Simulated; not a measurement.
**CH$_{10}$AsNSi: geometry relaxation (part 3 of 3)**

CH$_{10}$AsNSi; RKS PBE0-D4/def2-TZVP. The geometry is a transition state displaced along its imaginary mode. The reaction was set up to form Si1–As7 and C2–H6 and to break Si1–C2 and H6–As7 (atoms counted from 1 in the order of the input); sticks are drawn by distance alone.

### Trajectory as extended XYZ, continued
```
14
Properties=species:S:1:pos:R:3:forces:R:3 step=46 energy=-71397.11160
Si   -0.0042   -0.0823   -0.9793    0.0066   0.0035  -0.0113
C     0.1078   -1.7023   -0.0504   -0.0021  -0.0061   0.0045
H     1.3067    0.6145   -0.8761    0.0020   0.0032  -0.0004
H    -1.0648    0.7478   -0.3417   -0.0002  -0.0022   0.0019
N    -0.3799   -0.1858   -2.6545   -0.0011  -0.0018   0.0066
H     0.7567    0.8907    2.1967    0.0039   0.0049   0.0004
As    0.3082    2.3442    2.2476   -0.0034  -0.0058   0.0038
H     0.3387   -1.5265    1.0045   -0.0001   0.0007   0.0004
H     0.8922   -2.3408   -0.4652   -0.0012   0.0019  -0.0006
H    -0.8363   -2.2511   -0.1000   -0.0021   0.0004   0.0006
H    -1.3014   -0.4469   -2.9639   -0.0010   0.0014  -0.0008
H     0.3206   -0.4652   -3.3210   -0.0009   0.0004   0.0004
H     0.6777    2.4583    3.7216   -0.0051  -0.0019  -0.0043
H    -1.1218    1.9455    2.5817    0.0047   0.0016  -0.0012
14
Properties=species:S:1:pos:R:3:forces:R:3 step=48 energy=-71397.11196
Si    0.0100   -0.0762   -0.9774   -0.0287   0.0000   0.0089
C     0.1012   -1.6909   -0.0363    0.0006   0.0117  -0.0044
H     1.3346    0.5985   -0.8978   -0.0019  -0.0068   0.0010
H    -1.0265    0.7766   -0.3302    0.0023   0.0039  -0.0036
N    -0.3916   -0.1848   -2.6455    0.0256  -0.0042  -0.0233
H     0.8611    0.9295    2.1807   -0.0137   0.0481   0.0112
As    0.3027    2.3465    2.2487   -0.0544  -0.0613   0.0222
H     0.3456   -1.5098    1.0146    0.0029  -0.0036  -0.0015
H     0.8692   -2.3465   -0.4546    0.0005  -0.0087   0.0048
H    -0.8541   -2.2214   -0.0721    0.0055   0.0030  -0.0010
H    -1.3218   -0.4191   -2.9500    0.0028   0.0009   0.0224
H     0.2969   -0.4803   -3.3176   -0.0093   0.0038  -0.0045
H     0.5854    2.4450    3.7440   -0.0050  -0.0137  -0.0253
H    -1.1128    1.8334    2.4936    0.0728   0.0269  -0.0068
14
Properties=species:S:1:pos:R:3:forces:R:3 step=51 energy=-71397.11255
Si    0.0168   -0.0745   -0.9820   -0.0061   0.0027  -0.0027
C     0.0981   -1.6844   -0.0329    0.0025  -0.0044   0.0057
H     1.3486    0.5862   -0.9103    0.0010   0.0005   0.0008
H    -1.0082    0.7926   -0.3361   -0.0018   0.0022   0.0000
N    -0.3923   -0.1866   -2.6481    0.0159   0.0008  -0.0035
H     0.8901    0.9556    2.1727   -0.0043   0.0127  -0.0031
As    0.2880    2.3515    2.2570   -0.0001  -0.0159  -0.0075
H     0.3538   -1.4995    1.0147    0.0005  -0.0002   0.0016
H     0.8554   -2.3518   -0.4522    0.0009  -0.0007  -0.0010
H    -0.8624   -2.2057   -0.0563   -0.0028   0.0023  -0.0016
H    -1.3267   -0.4168   -2.9422   -0.0063  -0.0016   0.0042
H     0.2885   -0.4905   -3.3241   -0.0034  -0.0008  -0.0041
H     0.5588    2.4306    3.7535    0.0048   0.0030   0.0123
H    -1.1084    1.7937    2.4863   -0.0006  -0.0007  -0.0011
14
Properties=species:S:1:pos:R:3:forces:R:3 step=53 energy=-71397.11275
Si    0.0238   -0.0710   -0.9867    0.0012   0.0033  -0.0015
C     0.0944   -1.6755   -0.0273    0.0025  -0.0106   0.0064
H     1.3617    0.5786   -0.9226   -0.0027  -0.0004  -0.0001
H    -0.9920    0.8093   -0.3436    0.0012  -0.0013  -0.0021
N    -0.3919   -0.1903   -2.6507    0.0054  -0.0006  -0.0021
H     0.9195    0.9797    2.1572   -0.0095   0.0251  -0.0035
As    0.2716    2.3542    2.2649   -0.0078  -0.0371   0.0007
H     0.3583   -1.4862    1.0176   -0.0016  -0.0008  -0.0033
H     0.8423   -2.3540   -0.4464   -0.0054   0.0068   0.0018
H    -0.8719   -2.1870   -0.0415    0.0036   0.0053  -0.0013
H    -1.3304   -0.4142   -2.9371    0.0021   0.0000  -0.0008
H     0.2820   -0.5051   -3.3287   -0.0061  -0.0005   0.0028
H     0.5395    2.4159    3.7633   -0.0011   0.0018   0.0025
H    -1.1069    1.7459    2.4814    0.0182   0.0089   0.0007
14
Properties=species:S:1:pos:R:3:forces:R:3 step=56 energy=-71397.11323
Si    0.0303   -0.0625   -0.9954    0.0024  -0.0010  -0.0004
C     0.0868   -1.6556   -0.0158   -0.0006  -0.0007   0.0004
H     1.3729    0.5777   -0.9375   -0.0009  -0.0004   0.0002
H    -0.9797    0.8340   -0.3657    0.0007  -0.0003  -0.0019
N    -0.3855   -0.1999   -2.6582   -0.0040  -0.0009   0.0009
H     0.9469    1.0093    2.1193   -0.0094   0.0115  -0.0093
As    0.2396    2.3487    2.2746    0.0003  -0.0222   0.0093
H     0.3525   -1.4566    1.0267   -0.0006  -0.0004  -0.0022
H     0.8281   -2.3455   -0.4275   -0.0022   0.0022   0.0022
H    -0.8843   -2.1578   -0.0243    0.0026   0.0023  -0.0006
H    -1.3274   -0.4160   -2.9397    0.0038   0.0009  -0.0028
H     0.2827   -0.5360   -3.3315   -0.0016  -0.0005   0.0044
H     0.5420    2.3858    3.7676   -0.0076   0.0060  -0.0022
H    -1.1051    1.6747    2.5074    0.0171   0.0035   0.0019
14
Properties=species:S:1:pos:R:3:forces:R:3 step=58 energy=-71397.11331 accepted=F
Si    0.0357   -0.0405   -1.0138   -0.0093  -0.0181  -0.0018
C     0.0667   -1.6061    0.0125   -0.0013   0.0331  -0.0156
H     1.3836    0.5880   -0.9605    0.0062   0.0015   0.0012
H    -0.9721    0.8853   -0.4237    0.0043  -0.0041  -0.0031
N    -0.3663   -0.2242   -2.6764    0.0275  -0.0155  -0.0152
H     0.9897    1.0685    2.0157   -0.0687   0.0926   0.0136
As    0.1699    2.3274    2.2959   -0.0043  -0.1492   0.0794
H     0.3212   -1.3821    1.0525    0.0025   0.0012  -0.0016
H     0.8062   -2.3128   -0.3725    0.0039  -0.0078   0.0018
H    -0.9089   -2.0984    0.0040   -0.0096  -0.0098   0.0011
H    -1.3109   -0.4255   -2.9598   -0.0017   0.0006   0.0017
H     0.2982   -0.6086   -3.3288   -0.0244   0.0180   0.0323
H     0.5763    2.3165    3.7683   -0.0207   0.0094  -0.0653
H    -1.0893    1.5127    2.5864    0.0956   0.0481  -0.0283
14
Properties=species:S:1:pos:R:3:forces:R:3 step=61 energy=-71397.11425
Si    0.0335   -0.0435   -1.0110   -0.0051  -0.0090  -0.0030
C     0.0666   -1.6120    0.0094   -0.0002   0.0131  -0.0070
H     1.3812    0.5861   -0.9557    0.0024   0.0002   0.0004
H    -0.9747    0.8788   -0.4168    0.0023  -0.0012  -0.0008
N    -0.3686   -0.2210   -2.6738    0.0105  -0.0056  -0.0028
H     0.9949    1.0729    2.0250   -0.0156   0.0258   0.0073
As    0.1784    2.3300    2.2964   -0.0022  -0.0294   0.0096
H     0.3216   -1.3901    1.0499    0.0005   0.0006  -0.0003
H     0.8072   -2.3170   -0.3770    0.0001  -0.0021   0.0013
H    -0.9082   -2.1064    0.0007   -0.0033  -0.0032   0.0009
H    -1.3125   -0.4242   -2.9583   -0.0008   0.0007   0.0012
H     0.2973   -0.5988   -3.3277   -0.0076   0.0064   0.0110
H     0.5654    2.3248    3.7708   -0.0049  -0.0044  -0.0142
H    -1.0823    1.5204    2.5682    0.0240   0.0082  -0.0037
14
Properties=species:S:1:pos:R:3:forces:R:3 step=63 energy=-71397.11477
Si    0.0340   -0.0358   -1.0166   -0.0028   0.0009  -0.0005
C     0.0492   -1.5905    0.0242    0.0040  -0.0072   0.0010
H     1.3866    0.5839   -0.9607   -0.0015  -0.0022  -0.0005
H    -0.9703    0.9022   -0.4405    0.0030  -0.0011  -0.0016
N    -0.3595   -0.2307   -2.6794    0.0056  -0.0035   0.0010
H     1.0497    1.1506    1.9642   -0.0670   0.0770   0.0273
As    0.1385    2.3256    2.3136   -0.0071  -0.1162  -0.0046
H     0.2994   -1.3558    1.0631   -0.0014   0.0005  -0.0034
H     0.7878   -2.3063   -0.3471   -0.0069   0.0067   0.0024
H    -0.9287   -2.0792    0.0164    0.0024   0.0033   0.0000
H    -1.3041   -0.4259   -2.9673    0.0025  -0.0001   0.0008
H     0.3061   -0.6265   -3.3226   -0.0057   0.0034   0.0022
H     0.5608    2.2846    3.7771   -0.0006  -0.0036  -0.0059
H    -1.0495    1.4039    2.5754    0.0755   0.0422  -0.0182
14
Properties=species:S:1:pos:R:3:forces:R:3 step=66 energy=-71397.11636
Si    0.0405   -0.0314   -1.0155    0.0139   0.0033  -0.0030
C     0.0312   -1.5749    0.0408   -0.0122   0.0042   0.0033
H     1.4031    0.5660   -0.9658    0.0031   0.0024  -0.0032
H    -0.9468    0.9299   -0.4501   -0.0065   0.0023   0.0057
N    -0.3541   -0.2372   -2.6761   -0.0167   0.0032  -0.0007
H     1.0954    1.2626    1.8961   -0.0413   0.0501   0.0219
As    0.0876    2.3227    2.3290   -0.0042  -0.0916   0.0001
H     0.2893   -1.3339    1.0762   -0.0031  -0.0015   0.0001
H     0.7553   -2.3064   -0.3266    0.0057  -0.0066  -0.0008
H    -0.9554   -2.0459    0.0400    0.0022   0.0001   0.0053
H    -1.2990   -0.4315   -2.9632    0.0004   0.0021  -0.0004
H     0.3104   -0.6322   -3.3199    0.0127  -0.0073  -0.0062
H     0.5408    2.2364    3.7813    0.0056   0.0006  -0.0077
H    -0.9982    1.2762    2.5537    0.0403   0.0386  -0.0142
14
Properties=species:S:1:pos:R:3:forces:R:3 step=68 energy=-71397.11668
Si    0.0426   -0.0282   -1.0182   -0.0080  -0.0031   0.0075
C     0.0298   -1.5675    0.0449    0.0096  -0.0074  -0.0083
H     1.4058    0.5686   -0.9722   -0.0016  -0.0008  -0.0001
H    -0.9454    0.9331   -0.4524    0.0041   0.0056  -0.0073
N    -0.3536   -0.2393   -2.6779    0.0007  -0.0005  -0.0039
H     1.0980    1.2635    1.8941   -0.0254   0.0265   0.0087
As    0.0825    2.3131    2.3283    0.0003  -0.0458  -0.0010
H     0.2867   -1.3227    1.0796    0.0013   0.0020   0.0019
H     0.7536   -2.3020   -0.3184   -0.0026   0.0006   0.0053
H    -0.9571   -2.0379    0.0459   -0.0022   0.0035  -0.0013
H    -1.2991   -0.4318   -2.9643    0.0004   0.0002  -0.0002
H     0.3102   -0.6380   -3.3209   -0.0021   0.0012   0.0058
H     0.5406    2.2294    3.7788    0.0012   0.0008   0.0004
H    -0.9946    1.2599    2.5529    0.0243   0.0173  -0.0075
14
Properties=species:S:1:pos:R:3:forces:R:3 step=71 energy=-71397.11790
Si    0.0527   -0.0170   -1.0301   -0.0045  -0.0064   0.0066
C     0.0158   -1.5338    0.0656    0.0041  -0.0014  -0.0073
H     1.4265    0.5565   -1.0010   -0.0029  -0.0022   0.0011
H    -0.9155    0.9756   -0.4828    0.0072  -0.0059  -0.0055
N    -0.3507   -0.2562   -2.6843    0.0064   0.0008  -0.0027
H     1.1226    1.3540    1.8437   -0.0288   0.0330   0.0185
As    0.0289    2.2838    2.3558    0.0042  -0.0528  -0.0148
H     0.2801   -1.2708    1.0941    0.0024  -0.0002  -0.0025
H     0.7245   -2.2901   -0.2831   -0.0091   0.0120   0.0046
H    -0.9800   -1.9850    0.0800    0.0027   0.0035  -0.0028
H    -1.2984   -0.4434   -2.9664   -0.0001  -0.0006  -0.0002
H     0.3089   -0.6691   -3.3227   -0.0062   0.0007   0.0086
H     0.5284    2.1701    3.7910   -0.0051  -0.0120  -0.0094
H    -0.9440    1.1256    2.5401    0.0297   0.0316   0.0056
14
Properties=species:S:1:pos:R:3:forces:R:3 step=73 energy=-71397.11833
Si    0.0556   -0.0140   -1.0337   -0.0007  -0.0055   0.0043
C     0.0125   -1.5244    0.0703    0.0003   0.0013  -0.0037
H     1.4321    0.5530   -1.0082   -0.0016  -0.0012   0.0008
H    -0.9073    0.9866   -0.4924    0.0042  -0.0052  -0.0038
N    -0.3493   -0.2608   -2.6865    0.0065   0.0012  -0.0015
H     1.1239    1.3810    1.8323   -0.0160   0.0214   0.0003
As    0.0129    2.2769    2.3638    0.0099  -0.0424   0.0010
H     0.2791   -1.2569    1.0971    0.0015  -0.0007  -0.0030
H     0.7173   -2.2858   -0.2748   -0.0063   0.0086   0.0022
H    -0.9854   -1.9705    0.0878    0.0024   0.0020  -0.0014
H    -1.2981   -0.4442   -2.9674   -0.0003  -0.0006   0.0002
H     0.3077   -0.6832   -3.3213   -0.0059   0.0002   0.0063
H     0.5275    2.1492    3.7923   -0.0053   0.0022  -0.0013
H    -0.9286    1.0933    2.5406    0.0113   0.0187  -0.0005
14
Properties=species:S:1:pos:R:3:forces:R:3 step=76 energy=-71397.11897
Si    0.0648   -0.0086   -1.0399   -0.0016  -0.0015   0.0015
C     0.0037   -1.5056    0.0804   -0.0025   0.0027   0.0012
H     1.4483    0.5415   -1.0206   -0.0006  -0.0006   0.0009
H    -0.8856    1.0102   -0.5114    0.0007  -0.0011  -0.0011
N    -0.3443   -0.2694   -2.6897    0.0088  -0.0018  -0.0056
H     1.1223    1.4605    1.7904   -0.0324   0.0233   0.0145
As   -0.0285    2.2601    2.3891    0.0159  -0.0503  -0.0014
H     0.2787   -1.2314    1.1032    0.0000  -0.0017  -0.0027
H     0.6962   -2.2801   -0.2595   -0.0010   0.0001  -0.0001
H    -1.0005   -1.9372    0.1059    0.0029   0.0011   0.0004
H    -1.2964   -0.4407   -2.9673    0.0008   0.0004   0.0016
H     0.3042   -0.7169   -3.3161   -0.0074   0.0019   0.0045
H     0.5284    2.1039    3.7989   -0.0014   0.0032  -0.0077
H    -0.8915    1.0138    2.5367    0.0177   0.0243  -0.0061
14
Properties=species:S:1:pos:R:3:forces:R:3 step=78 energy=-71397.11931
Si    0.0740   -0.0082   -1.0384    0.0002   0.0028   0.0017
C    -0.0033   -1.5015    0.0857   -0.0004  -0.0052  -0.0014
H     1.4633    0.5269   -1.0178   -0.0007  -0.0002   0.0005
H    -0.8667    1.0226   -0.5162    0.0003  -0.0014  -0.0010
N    -0.3371   -0.2692   -2.6878    0.0017  -0.0058  -0.0079
H     1.1063    1.5439    1.7482   -0.0160   0.0160   0.0130
As   -0.0683    2.2527    2.4093    0.0106  -0.0298  -0.0109
H     0.2844   -1.2305    1.1057    0.0001   0.0002  -0.0001
H     0.6742   -2.2875   -0.2586   -0.0025   0.0032   0.0019
H    -1.0138   -1.9173    0.1196    0.0024   0.0012   0.0001
H    -1.2930   -0.4226   -2.9637    0.0043   0.0020   0.0017
H     0.3002   -0.7406   -3.3083   -0.0057   0.0035   0.0044
H     0.5359    2.0766    3.7971   -0.0055  -0.0061  -0.0094
H    -0.8561    0.9549    2.5251    0.0114   0.0197   0.0075
14
Properties=species:S:1:pos:R:3:forces:R:3 step=81 energy=-71397.11941
Si    0.0755   -0.0087   -1.0380    0.0001   0.0002  -0.0005
C    -0.0066   -1.5015    0.0865    0.0002  -0.0011  -0.0003
H     1.4659    0.5235   -1.0140   -0.0001   0.0002   0.0004
H    -0.8644    1.0241   -0.5187   -0.0003   0.0000  -0.0003
N    -0.3337   -0.2690   -2.6881   -0.0001  -0.0018   0.0004
H     1.1028    1.5713    1.7385    0.0002  -0.0006  -0.0021
As   -0.0806    2.2488    2.4133    0.0014   0.0030  -0.0010
H     0.2832   -1.2312    1.1061   -0.0001   0.0003   0.0000
H     0.6679   -2.2898   -0.2580   -0.0003   0.0005   0.0005
H    -1.0184   -1.9138    0.1214    0.0001   0.0004  -0.0002
H    -1.2905   -0.4140   -2.9650    0.0005   0.0011   0.0000
H     0.2999   -0.7486   -3.3059   -0.0003   0.0003  -0.0002
H     0.5387    2.0734    3.7939   -0.0015  -0.0002   0.0017
H    -0.8399    0.9356    2.5279    0.0002  -0.0024   0.0016
14
Properties=species:S:1:pos:R:3:forces:R:3 step=83 energy=-71397.11943
Si    0.0755   -0.0085   -1.0389   -0.0002  -0.0010  -0.0024
C    -0.0093   -1.5000    0.0872   -0.0003   0.0030   0.0008
H     1.4662    0.5228   -1.0122    0.0004   0.0002   0.0002
H    -0.8650    1.0255   -0.5230   -0.0006   0.0005   0.0004
N    -0.3312   -0.2702   -2.6894    0.0009   0.0002   0.0043
H     1.1018    1.5845    1.7338    0.0008  -0.0001   0.0000
As   -0.0874    2.2440    2.4162   -0.0011   0.0017  -0.0019
H     0.2791   -1.2285    1.1068   -0.0002  -0.0003  -0.0003
H     0.6652   -2.2891   -0.2551    0.0014  -0.0020  -0.0009
H    -1.0215   -1.9115    0.1211   -0.0009  -0.0005  -0.0002
H    -1.2883   -0.4091   -2.9682   -0.0006   0.0001  -0.0009
H     0.3007   -0.7550   -3.3049    0.0002  -0.0003  -0.0012
H     0.5410    2.0758    3.7935    0.0008  -0.0006   0.0010
H    -0.8268    0.9196    2.5331   -0.0005  -0.0008   0.0009
```

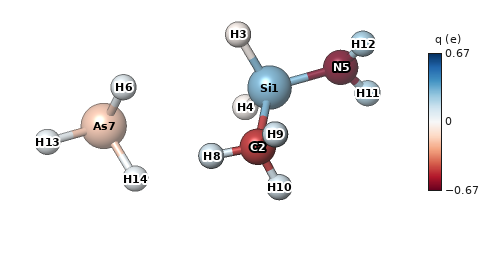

Fig. 1: Mulliken charges, as the colour of each atom (ball-and-stick view, seen at a tilt; atoms are numbered from 1 in the order of the input). By element: Si +0.32, C −0.47, H −0.04 to +0.24, N −0.64 and As −0.21 e.

This output came from the following input.

### Input file
```yaml
crystal:
  periodic: [false, false, false]
  atoms:
    - {symbol: Si, position_ang: [-0.053505, 0.140372, -0.663776]}
    - {symbol: C, position_ang: [0.145059, -1.317450, 0.554344]}
    - {symbol: H, position_ang: [1.346931, 0.646550, -0.609202]}
    - {symbol: H, position_ang: [-1.496612, 0.422816, -0.426808]}
    - {symbol: N, position_ang: [-0.159714, 0.053515, -2.382103]}
    - {symbol: H, position_ang: [0.050711, 0.298044, 1.166496]}
    - {symbol: As, position_ang: [-0.060967, 1.880076, 1.398294]}
    - {symbol: H, position_ang: [1.084903, -1.428792, 1.122223]}
    - {symbol: H, position_ang: [0.152724, -2.082367, -0.222333]}
    - {symbol: H, position_ang: [-0.677678, -1.570756, 1.243380]}
    - {symbol: H, position_ang: [-1.028629, -0.069993, -2.865516]}
    - {symbol: H, position_ang: [0.648669, 0.049827, -2.974805]}
    - {symbol: H, position_ang: [1.143425, 1.574643, 2.264250]}
    - {symbol: H, position_ang: [-1.095317, 1.403714, 2.395556]}
basis:
  gaussian: {orbitals: def2-TZVP}
hamiltonian: {xc: pbe0, dispersion: d4}
relax: {f_tol: 0.005, max_steps: 200}
```

Launch command:
```bash
dft run in.yaml --threads 8 --pin off --events-out ev --progress --plain --max-ram 19148MiB
```

### Key numbers

| quantity | value |
| --- | --- |
| outcome | converged |
| total energy | −71397.1195 eV |
| mean-field energy | −71396.9003 eV |
| dispersion energy | −0.2192 eV |
| SCF solution under orbital rotations | stable |
| largest force (length of the vector) at the end | 0.004 eV/Å |
| dipole moment | 1.76 D |
| hardware | 8 threads of Arm Neoverse V1, 23 GiB of memory available, shared host |
| wall time | 3.4 min (CPU time 24 min) |
| peak memory | 0.65 GiB |
